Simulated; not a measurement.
2H-NbSeTe under 1T-ZrS2, AB: density of states against energy.

Level of theory: plane-wave DFT, LDA, built-in PAW. Settings: cutoff 420 eV, 36×36×1 k-mesh, Fermi-Dirac occupations, smearing width 0.05 eV, 2 layers, stack of 2H-NbSeTe under 1T-ZrS2, shifted by a third of the diagonal, gates one, above, added electrons 0, PAW set soft 2, distance from the layer to a gate 4.5 Å. The program's warnings: xc potential rough in thin density. The first relaxation ran with spin and lost its moment, and the later runs have none; other magnetic states were not tried. Spin-orbit coupling is left out, which matters for the bands of elements this heavy.

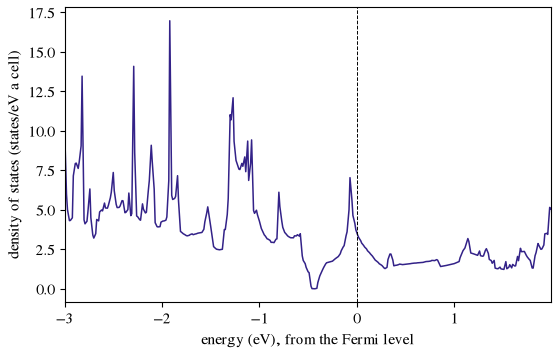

Density of states, plotted against energy.

Question: What are the main numbers here, and why do they look so?

The most distinct maxima of the density of states lie at -2.82, -2.29, -1.92, -1.27 and -1.08 eV, the highest at -1.92 eV. An odd count of 69 valence electrons without spin polarisation leaves states at the Fermi level.

The density of states has structure finer than the step of the table below, so its rows give means over 0.25 eV, whole bins alone (the curve runs from -3 to 1.99 eV). Peaks (eV: height): -2.820: 13.5, -2.500: 7.37, -2.290: 14.1, -2.110: 9.09, -1.920: 17.0, -1.270: 12.1, -1.080: 9.43.

The density of states by energy, zero at the Fermi level; means over each step:

| energy (eV) | density of states (states/eV a cell) |
| --- | --- |
| -2.75 | 5.68 |
| -2.50 | 5.49 |
| -2.25 | 5.83 |
| -2.00 | 6.02 |
| -1.75 | 4.04 |
| -1.50 | 3.43 |
| -1.25 | 7.67 |
| -1.00 | 4.85 |
| -0.75 | 3.63 |
| -0.50 | 1.37 |
| -0.25 | 1.83 |
| 0.00 | 3.69 |
| 0.25 | 1.77 |
| 0.50 | 1.56 |
| 0.75 | 1.70 |
| 1.00 | 1.79 |
| 1.25 | 2.31 |
| 1.50 | 1.42 |
| 1.75 | 2.06 |

Measured cost of this study's runs, whether or not they are used above (ZrNbTeSeS2, 6 atoms, cutoff 420 eV), all on 4 threads of Intel Xeon 6975P-C (Granite Rapids), shared host:

| run | level | charge | k-mesh | wall time |
| --- | --- | --- | --- | --- |
| cell relaxation | LDA, spin-polarised | 0 | 12×12×1 | 2.4 min |
| SCF, bands and DOS | LDA | 0 | 36×36×1 | 83 s |
| SCF | LDA | -0.00546 | 36×36×1 | 73 s |
| SCF | LDA | +0.00546 | 36×36×1 | 72 s |
| SCF | LDA | -0.021842 | 36×36×1 | 71 s |
| SCF | LDA | +0.021842 | 36×36×1 | 78 s |
| SCF, bands and DOS | LDA | -0.065525 | 36×36×1 | 80 s |
| SCF, bands and DOS | LDA | +0.065525 | 36×36×1 | 82 s |
| SCF (altered settings) | LDA | -0.00546 | 36×36×1 | 75 s |

[Hosts, paths, dates, database ids (printed as entryN), source tags and the programs' standing remarks are cut or masked in the printed files.]

[Maps of the electrostatic potential energy from the program leave out the sawtooth potential of an applied field or a dipole correction, so their vacuum need not be flat; planar profiles and work functions include it.]
